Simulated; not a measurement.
# Na on Al(110): change of the work function, part 2 of 6

Wanted: Δφ(θ) for Na/Al(110), starting from the hollow site.

Plane-wave DFT, LDA, built-in PAW.

So far, work function, upper face (eV): step 2 (the clean slab) 4.17.

### 3. Adsorbate added, k-mesh 3×4×1, coverage 0.111 ML

System of this step: Na/Al(110). The cell holds 46 atoms: 45 Al and 1 Na. Cell: a = 12.150 Å, b = 8.591 Å, c = 25.222 Å, α = 90.0°, β = 90.0°, γ = 90.0°. Vacuum lies along c.

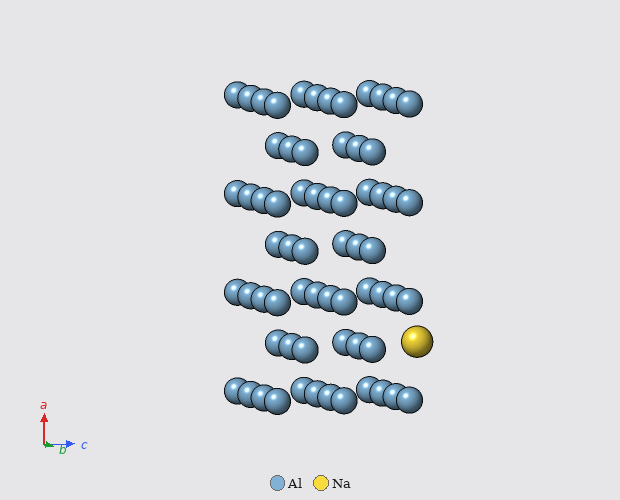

The cell of this step (aluminium light blue, sodium yellow). Some periodic images of atoms are drawn too.

The clean slab as it ended is repeated in the plane and the adsorbate is set on one face; the cell's size fixes the coverage, and the k-mesh shrinks with it to keep the sampling density about even. Adsorbate and upper layers relax, since the dipole depends on the height.

The input, input.yaml:

```yaml
crystal:
  lattice:
    - [12.15, 0.0, 0.0]
    - [0.0, 8.5913473914, 0.0]
    - [0.0, 0.0, 25.221846614]
  atoms:
    - { symbol: Al, position: [0.0, 0.0, 0.3568335078] }
    - { symbol: Al, position: [0.1666666667, 0.1666666667, 0.4136053712] }
    - { symbol: Al, position: [0.0, 0.0, 0.4669864306] }
    - { symbol: Al, position: [0.1666666667, 0.1666666667, 0.5250251848] }
    - { symbol: Al, position: [0.0, 0.0, 0.5752969268] }
    - { symbol: Al, position: [0.0, 0.3333333333, 0.3568335078] }
    - { symbol: Al, position: [0.1666666667, 0.5, 0.4136053712] }
    - { symbol: Al, position: [0.0, 0.3333333333, 0.4669864306] }
    - { symbol: Al, position: [0.1666666667, 0.5, 0.5250251848] }
    - { symbol: Al, position: [0.0, 0.3333333333, 0.5752969268] }
    - { symbol: Al, position: [0.0, 0.6666666667, 0.3568335078] }
    - { symbol: Al, position: [0.1666666667, 0.8333333333, 0.4136053712] }
    - { symbol: Al, position: [0.0, 0.6666666667, 0.4669864306] }
    - { symbol: Al, position: [0.1666666667, 0.8333333333, 0.5250251848] }
    - { symbol: Al, position: [0.0, 0.6666666667, 0.5752969268] }
    - { symbol: Al, position: [0.3333333333, 0.0, 0.3568335078] }
    - { symbol: Al, position: [0.5, 0.1666666667, 0.4136053712] }
    - { symbol: Al, position: [0.3333333333, 0.0, 0.4669864306] }
    - { symbol: Al, position: [0.5, 0.1666666667, 0.5250251848] }
    - { symbol: Al, position: [0.3333333333, 0.0, 0.5752969268] }
    - { symbol: Al, position: [0.3333333333, 0.3333333333, 0.3568335078] }
    - { symbol: Al, position: [0.5, 0.5, 0.4136053712] }
    - { symbol: Al, position: [0.3333333333, 0.3333333333, 0.4669864306] }
    - { symbol: Al, position: [0.5, 0.5, 0.5250251848] }
    - { symbol: Al, position: [0.3333333333, 0.3333333333, 0.5752969268] }
    - { symbol: Al, position: [0.3333333333, 0.6666666667, 0.3568335078] }
    - { symbol: Al, position: [0.5, 0.8333333333, 0.4136053712] }
    - { symbol: Al, position: [0.3333333333, 0.6666666667, 0.4669864306] }
    - { symbol: Al, position: [0.5, 0.8333333333, 0.5250251848] }
    - { symbol: Al, position: [0.3333333333, 0.6666666667, 0.5752969268] }
    - { symbol: Al, position: [0.6666666667, 0.0, 0.3568335078] }
    - { symbol: Al, position: [0.8333333333, 0.1666666667, 0.4136053712] }
    - { symbol: Al, position: [0.6666666667, 0.0, 0.4669864306] }
    - { symbol: Al, position: [0.8333333333, 0.1666666667, 0.5250251848] }
    - { symbol: Al, position: [0.6666666667, 0.0, 0.5752969268] }
    - { symbol: Al, position: [0.6666666667, 0.3333333333, 0.3568335078] }
    - { symbol: Al, position: [0.8333333333, 0.5, 0.4136053712] }
    - { symbol: Al, position: [0.6666666667, 0.3333333333, 0.4669864306] }
    - { symbol: Al, position: [0.8333333333, 0.5, 0.5250251848] }
    - { symbol: Al, position: [0.6666666667, 0.3333333333, 0.5752969268] }
    - { symbol: Al, position: [0.6666666667, 0.6666666667, 0.3568335078] }
    - { symbol: Al, position: [0.8333333333, 0.8333333333, 0.4136053712] }
    - { symbol: Al, position: [0.6666666667, 0.6666666667, 0.4669864306] }
    - { symbol: Al, position: [0.8333333333, 0.8333333333, 0.5250251848] }
    - { symbol: Al, position: [0.6666666667, 0.6666666667, 0.5752969268] }
    - { symbol: Na, position: [0.1666666667, 0.1666666667, 0.6431664922] }
kpoints:
  mp_grid: { grid: [3, 4, 1] }
hamiltonian:
  xc: lda
scf:
  occupations: { method: fermi_dirac, width: 0.1 }
  convergence: { dr2_threshold: 1.0e-08 }
efield:
  axis: 3
  dipole_correction: true
  ramp_position: 0.97
  ramp_width: 0.06
relax:
  f_tol: 0.02
  max_steps: 60
  constraints:
    - { sites: [0, 1, 5, 6, 10, 11, 15, 16, 20, 21, 25, 26, 30, 31, 35, 36, 40, 41] }
output:
  bader: true
  write_potential: true
  write_density: true
  volumetric_format: npy
```

Command:

```sh
> dft run input.yaml --threads 4 --pin off --max-ram 6144MiB --backend cpu --events-out ev --progress --plain --runs-dir out
```

Numbers of over 12 decimals in the logs are rounded to 6 here.

Output:

```text
[...]
Crystal: 46 atoms, lattice volume = 2632.779 Å³
Basis set: ecut = 420 eV, 51469 PW (Γ)
Bands: 118, of which v1, the nominal top of the filled ones, is band 72 counted from 1 (71 counted from 0)
Symmetry: 4 space group operations
[...]
k-points: 6 of 12
[...]
SCF iter   1: F=—  HF=-24531.967245 eV  |F-HF|=—  |Δ(HF+E_count)|=         —  Δρ=2.16e-3  dr2=3.21e-1  ethr=1.77e-3  p=0.333 e·Å  D=2.29e-2 V/Å  ΔV_dip=-0.58 eV  dr2_dipole=3.22e-2  V_vac-E_F(+/−)=3.63/4.21 eV  ⟨swp⟩=10.5  Hψ=4435  notcnv=0  defer=2
[...]
SCF iter   7: F=-24531.916808 eV  HF=-24531.916808 eV  |F-HF|=1.67e-8  |Δ(HF+E_count)|=   1.69e-7  Δρ=4.32e-7  dr2=9.00e-9  ethr=6.94e-12  p=0.368 e·Å  D=2.53e-2 V/Å  ΔV_dip=-0.64 eV  dr2_dipole=1.74e-10  V_vac-E_F(+/−)=3.52/4.16 eV  ⟨swp⟩=11.2  Hψ=4770  notcnv=0
SCF 1 converged in 7 iterations: F = -24531.916808 eV  dr2 = 9.00e-9
[...]
relax step   1: F+E_penalty+E_count = -24531.91680846 eV  Δ(F+E_penalty+E_count) = +0.000e0 eV  max|allowed force component| = 4.605e-1 eV/Å  Δτ_max = 0.0000 Å  (7 SCF iters, accepted)
[...]
SCF iter   7: F=-24531.979112 eV  HF=-24531.979112 eV  |F-HF|=2.60e-9  |Δ(HF+E_count)|=   4.13e-8  Δρ=1.58e-7  dr2=1.79e-9  ethr=6.94e-12  p=0.403 e·Å  D=2.77e-2 V/Å  ΔV_dip=-0.70 eV  dr2_dipole=1.33e-10  V_vac-E_F(+/−)=3.47/4.17 eV  ⟨swp⟩=11.0  Hψ=4558  notcnv=0
SCF 2 converged in 7 iterations: F = -24531.979112 eV  dr2 = 1.79e-9
relax step   2: F+E_penalty+E_count = -24531.97911174 eV  Δ(F+E_penalty+E_count) = -6.230e-2 eV  max|allowed force component| = 1.706e-1 eV/Å  Δτ_max = 0.0590 Å  (7 SCF iters, accepted)
SCF iter   1: F=—  HF=-24531.986665 eV  |F-HF|=—  |Δ(HF+E_count)|=         —  Δρ=1.97e-4  dr2=3.49e-3  ethr=2.01e-4  p=0.403 e·Å  D=2.77e-2 V/Å  ΔV_dip=-0.70 eV  dr2_dipole=3.04e-4  V_vac-E_F(+/−)=3.47/4.17 eV  ⟨swp⟩=5.3  Hψ=1921  notcnv=0  defer=13
[...]
SCF iter   7: F=-24531.986790 eV  HF=-24531.986790 eV  |F-HF|=4.15e-10  |Δ(HF+E_count)|=   1.52e-8  Δρ=7.03e-8  dr2=3.40e-10  ethr=6.94e-12  p=0.426 e·Å  D=2.93e-2 V/Å  ΔV_dip=-0.74 eV  dr2_dipole=2.04e-11  V_vac-E_F(+/−)=3.43/4.17 eV  ⟨swp⟩=9.7  Hψ=4060  notcnv=0
SCF 3 converged in 7 iterations: F = -24531.986790 eV  dr2 = 3.40e-10
relax step   3: F+E_penalty+E_count = -24531.98679006 eV  Δ(F+E_penalty+E_count) = -7.678e-3 eV  max|allowed force component| = 3.761e-2 eV/Å  Δτ_max = 0.0718 Å  (7 SCF iters, accepted)
SCF iter   1: F=—  HF=-24531.987029 eV  |F-HF|=—  |Δ(HF+E_count)|=         —  Δρ=9.96e-5  dr2=7.49e-4  ethr=6.50e-6  p=0.426 e·Å  D=2.93e-2 V/Å  ΔV_dip=-0.74 eV  dr2_dipole=6.23e-5  V_vac-E_F(+/−)=3.43/4.17 eV  ⟨swp⟩=5.2  Hψ=1949  notcnv=0  defer=4
[...]
SCF iter   6: F=-24531.987125 eV  HF=-24531.987125 eV  |F-HF|=1.19e-9  |Δ(HF+E_count)|=   2.02e-8  Δρ=1.50e-7  dr2=1.65e-9  ethr=6.94e-12  p=0.437 e·Å  D=3.00e-2 V/Å  ΔV_dip=-0.76 eV  dr2_dipole=7.46e-12  V_vac-E_F(+/−)=3.41/4.17 eV  ⟨swp⟩=11.3  Hψ=4595  notcnv=0
SCF 4 converged in 6 iterations: F = -24531.987125 eV  dr2 = 1.65e-9
relax step   4: F+E_penalty+E_count = -24531.98712544 eV  Δ(F+E_penalty+E_count) = -3.354e-4 eV  max|allowed force component| = 1.605e-2 eV/Å  Δτ_max = 0.0338 Å  (6 SCF iters, accepted)
NSCF: frozen V_eff on 6 k-points
[...]
SCF converged after 6 iterations
Free energy (F): -24531.987125 eV
[...]
Internal energy: -24531.364426 eV  (E = F + TS)
E sigma→0 (E₀):  -24531.675776 eV
Entropy (-TS):   -0.622700 eV (-13.537 meV/atom)
Fermi energy:    -0.437902 eV
Dipole field:    D = 0.030018 V/Å  (p = 0.436751 e·Å, saw-weighted, corrected)
Work function:   Φ+ = 3.4118 eV   Φ− = 4.1689 eV
[...]
--- Forces (eV/Å), atoms counted from 1 ---
  atom   1  Al     0.00291707     0.01116094     0.26301109
  atom   2  Al     0.00000000     0.00000000    -0.31164455
  atom   3  Al     0.00499407    -0.00321904    -0.00282665
  atom   4  Al     0.00000000     0.00000000    -0.01378617
  atom   5  Al    -0.00214659    -0.01604886     0.00424515
  atom   6  Al     0.00291707    -0.01116094     0.26301109
  atom   7  Al     0.00000000    -0.00523890    -0.30013907
  atom   8  Al     0.00499407     0.00321904    -0.00282665
  atom   9  Al     0.00000000     0.00359870    -0.00252328
  atom  10  Al    -0.00214659     0.01604886     0.00424515
  atom  11  Al    -0.01025251     0.00000000     0.27482133
  atom  12  Al     0.00000000     0.00523890    -0.30013907
  atom  13  Al     0.00019566     0.00000000    -0.00354073
  atom  14  Al     0.00000000    -0.00359870    -0.00252328
  atom  15  Al     0.00031985     0.00000000     0.00204050
  atom  16  Al    -0.00291707     0.01116094     0.26301109
  atom  17  Al    -0.05252347     0.00000000    -0.24094369
  atom  18  Al    -0.00499407    -0.00321904    -0.00282665
  atom  19  Al     0.00537165     0.00000000     0.00353402
  atom  20  Al     0.00214659    -0.01604886     0.00424515
  atom  21  Al    -0.00291707    -0.01116094     0.26301109
  atom  22  Al    -0.02704916     0.00523744    -0.29661213
  atom  23  Al    -0.00499407     0.00321904    -0.00282665
  atom  24  Al     0.00447991     0.00583072     0.00205906
  atom  25  Al     0.00214659     0.01604886     0.00424515
  atom  26  Al     0.01025251     0.00000000     0.27482133
  atom  27  Al    -0.02704916    -0.00523744    -0.29661213
  atom  28  Al    -0.00019566     0.00000000    -0.00354073
  atom  29  Al     0.00447991    -0.00583072     0.00205906
  atom  30  Al    -0.00031985     0.00000000     0.00204050
  atom  31  Al     0.00000000    -0.02053178     0.33765665
  atom  32  Al     0.05252347     0.00000000    -0.24094369
  atom  33  Al     0.00000000    -0.00201756     0.00327842
  atom  34  Al    -0.00537165     0.00000000     0.00353402
  atom  35  Al     0.00000000    -0.00155213    -0.00214400
  atom  36  Al     0.00000000     0.02053178     0.33765665
  atom  37  Al     0.02704916     0.00523744    -0.29661213
  atom  38  Al     0.00000000     0.00201756     0.00327842
  atom  39  Al    -0.00447991     0.00583072     0.00205906
  atom  40  Al     0.00000000     0.00155213    -0.00214400
  atom  41  Al     0.00000000     0.00000000     0.30765605
  atom  42  Al     0.02704916    -0.00523744    -0.29661213
  atom  43  Al     0.00000000     0.00000000     0.00523219
  atom  44  Al    -0.00447991    -0.00583072     0.00205906
  atom  45  Al     0.00000000     0.00000000    -0.00242091
  atom  46  Na     0.00000000     0.00000000    -0.00725910
  max |Σ_I F_I| component: 1.36e-3 eV/Å
--- Band table (eV; the first three rows and the last of 6) ---
  k-point 0: bands = [... 68 lower, -0.8445, -0.8394, -0.8334, -0.8279, -0.4489, -0.4447, -0.4037, -0.4006, ... 42 higher]
  k-point 1: bands = [... 68 lower, -0.7073, -0.4847, -0.4690, -0.4577, -0.2775, -0.1514, -0.0413, -0.0241, ... 42 higher]
  k-point 2: bands = [... 68 lower, -0.8491, -0.8418, -0.8326, -0.6874, -0.6843, -0.6809, 0.1202, 0.2633, ... 42 higher]
  k-point 5: bands = [... 68 lower, -0.6929, -0.3171, -0.1234, -0.1080, 0.0220, 0.0629, 0.1493, 0.2053, ... 42 higher]
--- Relaxed structure (4 steps of the walk, 4 accepted, 0 SCFs on fresh bases) ---
  F+E_penalty+E_count = -24531.98712544 eV   max|allowed force component| = 1.605e-2 eV/Å
  atoms:
    - { symbol: Al, position: [1.666665959832375e-11, 1.666665959832375e-11, 0.3568335078] }
    - { symbol: Al, position: [0.166667, 0.166667, 0.4136053712] }
    - { symbol: Al, position: [0.000248504, -0.000152949, 0.466566] }
    - { symbol: Al, position: [0.166667, 0.166667, 0.522994] }
    - { symbol: Al, position: [-0.000394758, -0.00296253, 0.574304] }
    - { symbol: Al, position: [1.666665959832375e-11, 0.333333, 0.3568335078] }
    - { symbol: Al, position: [0.166667, 0.500000, 0.4136053712] }
    - { symbol: Al, position: [0.000248504, 0.333486, 0.466566] }
    - { symbol: Al, position: [0.166667, 0.500240, 0.523716] }
    - { symbol: Al, position: [-0.000394758, 0.336296, 0.574304] }
    - { symbol: Al, position: [1.666665959832375e-11, 0.666667, 0.3568335078] }
    - { symbol: Al, position: [0.166667, 0.833333, 0.4136053712] }
    - { symbol: Al, position: [-1.1366235685285916e-5, 0.666667, 0.466240] }
    - { symbol: Al, position: [0.166667, 0.833093, 0.523716] }
    - { symbol: Al, position: [0.000438577, 0.666667, 0.573853] }
    - { symbol: Al, position: [0.333333, 1.666665959832375e-11, 0.3568335078] }
    - { symbol: Al, position: [0.500000, 0.166667, 0.4136053712] }
    - { symbol: Al, position: [0.333085, -0.000152949, 0.466566] }
    - { symbol: Al, position: [0.499229, 0.166667, 0.524336] }
    - { symbol: Al, position: [0.333728, -0.00296253, 0.574304] }
    - { symbol: Al, position: [0.333333, 0.333333, 0.3568335078] }
    - { symbol: Al, position: [0.500000, 0.500000, 0.4136053712] }
    - { symbol: Al, position: [0.333085, 0.333486, 0.466566] }
    - { symbol: Al, position: [0.499900, 0.500568, 0.523889] }
    - { symbol: Al, position: [0.333728, 0.336296, 0.574304] }
    - { symbol: Al, position: [0.333333, 0.666667, 0.3568335078] }
    - { symbol: Al, position: [0.500000, 0.833333, 0.4136053712] }
    - { symbol: Al, position: [0.333345, 0.666667, 0.466240] }
    - { symbol: Al, position: [0.499900, 0.832765, 0.523889] }
    - { symbol: Al, position: [0.332895, 0.666667, 0.573853] }
    - { symbol: Al, position: [0.666667, 1.666665959832375e-11, 0.3568335078] }
    - { symbol: Al, position: [0.833333, 0.166667, 0.4136053712] }
    - { symbol: Al, position: [0.666667, -0.000171926, 0.466657] }
    - { symbol: Al, position: [0.834104, 0.166667, 0.524336] }
    - { symbol: Al, position: [0.666667, -5.813241646120448e-5, 0.573942] }
    - { symbol: Al, position: [0.666667, 0.333333, 0.3568335078] }
    - { symbol: Al, position: [0.833333, 0.500000, 0.4136053712] }
    - { symbol: Al, position: [0.666667, 0.333505, 0.466657] }
    - { symbol: Al, position: [0.833434, 0.500568, 0.523889] }
    - { symbol: Al, position: [0.666667, 0.333391, 0.573942] }
    - { symbol: Al, position: [0.666667, 0.666667, 0.3568335078] }
    - { symbol: Al, position: [0.833333, 0.833333, 0.4136053712] }
    - { symbol: Al, position: [0.666667, 0.666667, 0.466293] }
    - { symbol: Al, position: [0.833434, 0.832765, 0.523889] }
    - { symbol: Al, position: [0.666667, 0.666667, 0.573793] }
    - { symbol: Na, position: [0.166667, 0.166667, 0.649689] }
--- Bader charges: 46 sites ---
  site symbol  charge [e]  shift [e]
     0     Al      0.0542     0.0002
     1     Al     -0.0396     0.0000
     2     Al     -0.0514     0.0005
     3     Al     -0.0120     0.0000
     4     Al     -0.1499     0.0003
     5     Al      0.0542     0.0002
     6     Al     -0.0460     0.0000
     7     Al     -0.0514     0.0005
     8     Al      0.0441     0.0000
     9     Al     -0.1499     0.0003
    10     Al      0.0580     0.0002
    11     Al     -0.0460     0.0000
    12     Al     -0.0622     0.0005
    13     Al      0.0441     0.0000
    14     Al     -0.0342     0.0003
    15     Al      0.0542     0.0002
    16     Al     -0.0376     0.0000
    17     Al     -0.0514     0.0005
    18     Al      0.0408     0.0000
    19     Al     -0.1499     0.0003
    20     Al      0.0542     0.0002
    21     Al     -0.0417     0.0000
    22     Al     -0.0514     0.0005
    23     Al      0.0487     0.0000
    24     Al     -0.1499     0.0003
    25     Al      0.0580     0.0002
    26     Al     -0.0417     0.0000
    27     Al     -0.0622     0.0005
    28     Al      0.0488     0.0000
    29     Al     -0.0342     0.0003
    30     Al      0.0694     0.0002
    31     Al     -0.0376     0.0000
    32     Al     -0.0675     0.0006
    33     Al      0.0408     0.0000
    34     Al     -0.0185     0.0004
    35     Al      0.0694     0.0002
    36     Al     -0.0417     0.0000
    37     Al     -0.0675     0.0006
    38     Al      0.0487     0.0000
    39     Al     -0.0185     0.0004
    40     Al      0.0598     0.0002
    41     Al     -0.0417     0.0000
    42     Al     -0.0650     0.0005
    43     Al      0.0488     0.0000
    44     Al     -0.0202     0.0003
    45     Na      0.7445     0.0001
  estimated error of the sums over rays = 4.9e-4 e
```

Elapsed: 13 min, on 4 threads of Arm Neoverse N1, shared host; peak memory 4.6 GiB; 40 min of CPU time.

Step by step:

```
step  energy less that of the first step (eV)  largest force component (eV/Å)
   1                                   0.0000                          0.4605
   2                                  -0.0623                          0.1706
   3                                  -0.0700                          0.0376
   4                                  -0.0703                          0.0160
```

Forces are held to the 4 operations that the run works with; a distortion that breaks them can't arise in this run.

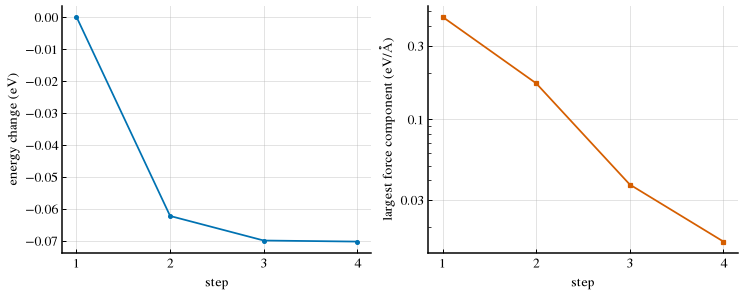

Energy and largest force along the relaxation.

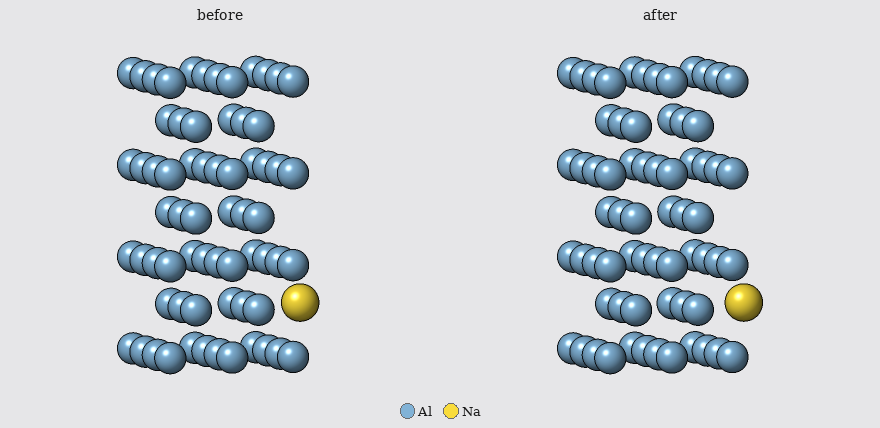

The structure before and after the relaxation, drawn at the same scale.

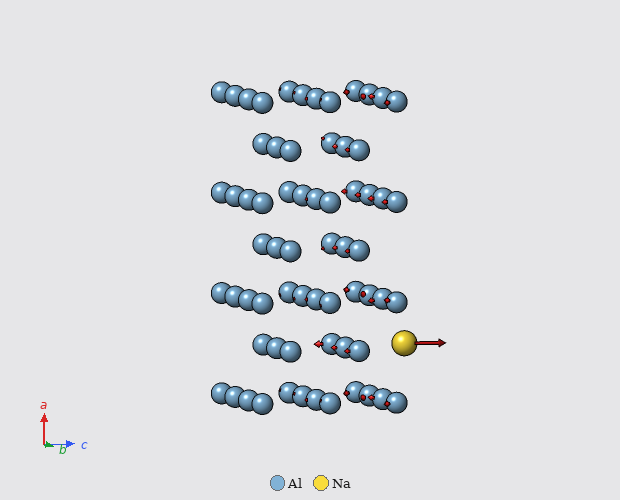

Displacements in the relaxation, exaggerated; the longest in the cell stands for 0.16 Å. Some periodic images of atoms are drawn too.

The atoms that moved most (Å):

```
atom      dx      dy      dz  length
Na46   0.000   0.000   0.165   0.165
 Al4   0.000   0.000  -0.051   0.051
Al45   0.000   0.000  -0.038   0.038
Al30  -0.005   0.000  -0.036   0.037
Al15   0.005   0.000  -0.036   0.037
Al10  -0.005   0.025  -0.025   0.036
Al25   0.005   0.025  -0.025   0.036
 Al5  -0.005  -0.025  -0.025   0.036
```

Numbers from this step:

```
energy at zero smearing        : -24531.6758 eV
work function, upper face      : 3.412 eV
work function, lower face      : 4.169 eV
dipole along the normal        : 0.4368 e·Å
step between the vacuum levels : -0.7571 eV
```

Running mean over 1.432 Å of the planar mean; the ramp of the sawtooth is left out. The electron's electrostatic potential energy less the Fermi level by z:

```
z (Å)  electron's electrostatic potential energy less the Fermi level (eV)
    4                                                                 4.17
    6                                                                 4.13
    8                                                                0.828
   10                                                                -4.58
   12                                                                -4.68
   14                                                                -5.02
   16                                                                 2.12
   18                                                                 3.38
   20                                                                 3.41
   22                                                                 3.41
```

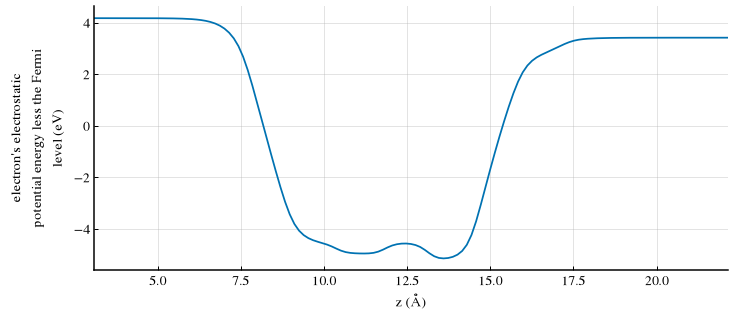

Electron's electrostatic potential energy less the Fermi level, plotted against z.

The relaxation took 4 steps and lowered the energy by 0.070 eV; the largest force on the free atoms ends at 0.016 eV/Å.

The covered face has 3.41 eV, -0.76 eV against the clean one; the bare back face has moved by +0.00 eV, a measure of how thin the slab is.

[end of part 2 of 6]

[Logs are printed without paths, hosts, clocks, repeated set-up lines and the standing remarks that a program may print on its own settings, such as how far it seeks lower states.]

[Hosts, paths, dates, database ids (printed as entryN), source tags and the programs' standing remarks are cut or masked in the printed files.]

[Maps of the electrostatic potential energy from the program leave out the sawtooth potential of an applied field or a dipole correction, so their vacuum need not be flat; planar profiles and work functions include it.]
